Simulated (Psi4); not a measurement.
CH₄F₂Si: single-point calculation

The run: single-point calculation of CH₄F₂Si, multiplicity 3. Method and program: MP2/cc-pVDZ, UHF (Psi4 1.11).

The run did not end well. The geometry is that of the parent species in another charge or spin state. The geometry comes from this level: PBE0-D4/def2-TZVP.

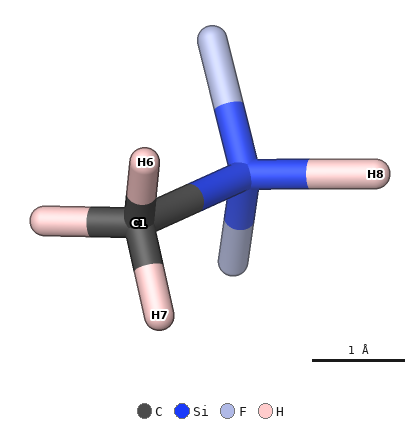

Fig. 1: The structure as given in the input (stick view, seen at a tilt; atoms are numbered from 1 in the order of the input).

### What the run reported

```csv
quantity,value
outcome,not converged
hardware,"1 thread of AMD EPYC (Zen 5), 32 GiB of memory available, shared host"
wall time,4.5 s
peak memory,0.36 GiB
```

### What went wrong

The run did not converge: “Could not converge SCF iterations in 100 iterations.” Its last values are not results.

### Input (calc.dat)
```
memory 1600 MB

molecule {
  0 3
  C     -0.387100     0.881700    -0.174700
  Si     0.329300    -0.775200     0.180600
  F      1.916300    -0.678300     0.226700
  F     -0.035400    -1.783900    -0.994000
  H     -0.013400     1.269000    -1.125400
  H     -0.122700     1.591000     0.613300
  H     -1.476800     0.824400    -0.231400
  H     -0.118100    -1.385700     1.449000
  symmetry c1
}

set globals {
  basis cc-pVDZ
  reference uhf
  puream true
  e_convergence 1e-09
  d_convergence 1e-08
  scf_type pk
  num_frozen_docc 8
  mp2_type conv
  maxiter 100
}

result, w = energy('mp2', return_wfn=True)
```

Run as:
```bash
psi4 -n 1 calc.dat calc.out
```

### Log
```
Psi4 1.11 release

   => Loading Basis Set <=

    Name: CC-PVDZ
    Role: ORBITAL
    Keyword: BASIS

         ---------------------------------------------------------
                                   SCF
                              UHF Reference
                        1 Threads,   1525 MiB Core
         ---------------------------------------------------------

  ==> Geometry <==

    Molecular point group: c1
    Full point group: C1

    Geometry (in Angstrom), charge = 0, multiplicity = 3:

       Center              X                  Y                   Z               Mass
    ------------   -----------------  -----------------  -----------------  -----------------
         C           -0.857280327725     1.559322973736    -0.041656687209    12.000000000000
         SI          -0.140880327725    -0.097577026264     0.313643312791    27.976926534650
         F            1.446119672275    -0.000677026264     0.359743312791    18.998403162730
         F           -0.505580327725    -1.106277026264    -0.860956687209    18.998403162730
         H           -0.483580327725     1.946622973736    -0.992356687209     1.007825032230
         H           -0.592880327725     2.268622973736     0.746343312791     1.007825032230
         H           -1.946980327725     1.502022973736    -0.098356687209     1.007825032230
         H           -0.588280327725    -0.708077026264     1.582043312791     1.007825032230

  Running in c1 symmetry.

  Rotational constants: A =      0.22612  B =      0.20293  C =      0.12434 [cm^-1]
  Rotational constants: A =   6778.84478  B =   6083.67208  C =   3727.58435 [MHz]
  Nuclear repulsion =  183.047944540804366

  Charge       = 0
  Multiplicity = 3
  Electrons    = 42
  Nalpha       = 22
  Nbeta        = 20

  ==> Algorithm <==

  SCF Algorithm Type is PK.
  DIIS enabled.
  MOM disabled.
  Fractional occupation disabled.
  Guess Type is SAD.
  Energy threshold   = 1.00e-09
  Density threshold  = 1.00e-08
  Integral threshold = 1.00e-12

  ==> Primary Basis <==

  Basis Set: CC-PVDZ
    Blend: CC-PVDZ
    Number of shells: 38
    Number of basis functions: 80
    Number of Cartesian functions: 84
    Spherical Harmonics?: true
    Max angular momentum: 2

  ==> Integral Setup <==

  Using in-core PK algorithm.
   Calculation information:
      Number of atoms:                   8
      Number of AO shells:              38
      Number of primitives:            136
      Number of atomic orbitals:        84
      Number of basis functions:        80

      Integral cutoff                 1.00e-12
      Number of threads:                 1

  Performing in-core PK
  Using 10500840 doubles for integral storage.
  We computed 268441 shell quartets total.
  Whereas there are 274911 unique shell quartets.

  ==> DiskJK: Disk-Based J/K Matrices <==

    J tasked:                  Yes
    K tasked:                  Yes
    wK tasked:                  No
    Memory [MiB]:             1144
    Schwarz Cutoff:          1E-12

  Minimum eigenvalue in the overlap matrix is 1.3419810808E-02.
  Reciprocal condition number of the overlap matrix is 2.6605192019E-03.
    Using symmetric orthogonalization.

  ==> Pre-Iterations <==

  SCF Guess: Superposition of Atomic Densities via on-the-fly atomic UHF (no occupation information).

   -------------------------
    Irrep   Nso     Nmo
   -------------------------
     A         80      80
   -------------------------
    Total      80      80
   -------------------------

  ==> Iterations <==

                        Total Energy        Delta E     RMS |[F,P]|

   @UHF iter SAD:  -527.23355861973209   -5.27234e+02   0.00000e+00
   @UHF iter   1:  -527.66878577154228   -4.35227e-01   5.76461e-03 DIIS/ADIIS
   @UHF iter   2:  -527.75306303354728   -8.42773e-02   3.42425e-03 DIIS/ADIIS
   @UHF iter   3:  -527.78028000234008   -2.72170e-02   5.79515e-04 DIIS/ADIIS
   @UHF iter   4:  -527.78281958058733   -2.53958e-03   1.96756e-04 DIIS/ADIIS
   @UHF iter   5:  -527.78323902862849   -4.19448e-04   1.12748e-04 DIIS/ADIIS
   @UHF iter   6:  -527.78341812245651   -1.79094e-04   5.49584e-05 DIIS
   @UHF iter   7:  -527.78350048976495   -8.23673e-05   3.95172e-05 DIIS
   @UHF iter   8:  -527.78355777184311   -5.72821e-05   3.70882e-05 DIIS
   @UHF iter   9:  -527.78359751875553   -3.97469e-05   3.75816e-05 DIIS
[... 81 lines of further cycles ...]
   @UHF iter  91:  -527.78320296392951    1.80603e-06   4.45598e-05 DIIS
   @UHF iter  92:  -527.78313025656735    7.27074e-05   4.72198e-05 DIIS
   @UHF iter  93:  -527.78313224867645   -1.99211e-06   4.61506e-05 DIIS
   @UHF iter  94:  -527.78337820788681   -2.45959e-04   4.40668e-05 DIIS
   @UHF iter  95:  -527.78311284271774    2.65365e-04   4.87991e-05 DIIS
   @UHF iter  96:  -527.78296579736195    1.47045e-04   3.13636e-05 DIIS
   @UHF iter  97:  -527.78279797719813    1.67820e-04   3.15188e-05 DIIS
   @UHF iter  98:  -527.78323729924148   -4.39322e-04   4.13306e-05 DIIS
   @UHF iter  99:  -527.78379547470331   -5.58175e-04   7.42269e-05 DIIS
   @UHF iter 100:  -527.78404118079118   -2.45706e-04   1.10804e-04 DIIS/ADIIS

PsiException: Could not converge SCF iterations in 100 iterations.

  Failed to converge.

psi4.driver.p4util.exceptions.SCFConvergenceError: Could not converge SCF iterations in 100 iterations.

Printing out the relevant lines from the Psithon --> Python processed input file:
    core.set_global_option("D_CONVERGENCE", 1e-08)
    core.set_global_option("SCF_TYPE", "pk")
    core.set_global_option("NUM_FROZEN_DOCC", 8)
    core.set_global_option("MP2_TYPE", "conv")
    core.set_global_option("MAXITER", 100)
--> result, w = energy('mp2', return_wfn=True)

!-------------------------------------------------------!
!                                                       !
!  Could not converge SCF iterations in 100 iterations. !
!                                                       !
!-------------------------------------------------------!

    Psi4 run time: 0:00:03.81
```
